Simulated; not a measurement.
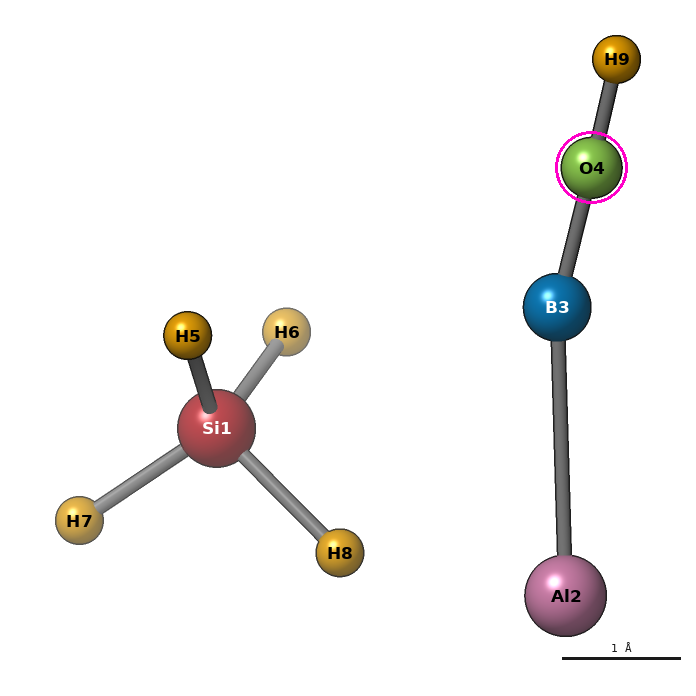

Orthographic view. Atoms fade into the background with distance from the viewer. Charge +1, singlet. Computed geometry: PBE0-D4/def2-TZVP optimisation. No frequency run is at hand to confirm it as a minimum.

Question: Name the neighbours of the circled atom.

Answer: The circled atom is O4; it is bonded to B3, H9.

Question: Which two atoms are farthest apart in space?

Answer: H7 and H9, 6.31 Å.

Question: Of Si1 and H5, which is nearer the viewer?

Answer: H5; the bond to Si1 points away from the viewer, so it looks shorter than its 1.48 Å.

Question: Which atom is farthest from the viewer?

Answer: H6, 1.6 Å behind the mean position.

Run time: the PBE0-D4/def2-TZVP run behind this (9 atoms in its input) took 37 s of wall time on 2 threads of Arm Neoverse V2. The host was shared with other jobs. The program was a development build.
